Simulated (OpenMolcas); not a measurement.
# How methods differ on GaH2ClO (SMILES [OH][GaH][Cl])

GaH2ClO: 5 atoms, total charge 0, spin state singlet. As SMILES, `[OH][GaH][Cl]`. Geometry: relaxed at PBE0-D4/def2-TZVP. This is one conformer, not always the lowest.

Each level gives the HOMO–LUMO gap (eV). The values are calculated.

```csv
level,kind,program,value (eV),CPU time
HF/def2-SVPD,Hartree–Fock,OpenMolcas,13.79,13 s
SVWN5/def2-SVPD,LDA,OpenMolcas,5.48,20 s
M06-L/def2-SVPD,meta-GGA,OpenMolcas,6.30,33 s
TPSS/def2-SVPD,meta-GGA,OpenMolcas,5.90,35 s
r2SCAN/def2-SVPD,meta-GGA,OpenMolcas,6.28,31 s
BHLYP/def2-SVPD,global hybrid,OpenMolcas,9.85,26 s
M06-2X/def2-SVPD,hybrid meta-GGA,OpenMolcas,9.79,33 s
PBE0/def2-SVPD,global hybrid,OpenMolcas,7.83,25 s
```

All-electron rows without a relativistic Hamiltonian named are non-relativistic. The values span 5.48 to 13.79 eV. Orbital gaps aren't excitation energies; they tend to grow with the share of exact exchange. Times are those of the runs behind each value, whatever else they computed, on shared processors: orders of magnitude only.

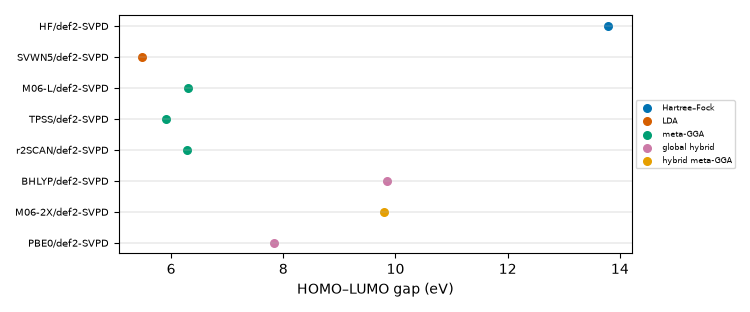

The values of the table, level by level.

Hardware used for the timed runs behind this: one thread of Intel Xeon 6975P-C (Granite Rapids). The hosts were shared with other jobs.
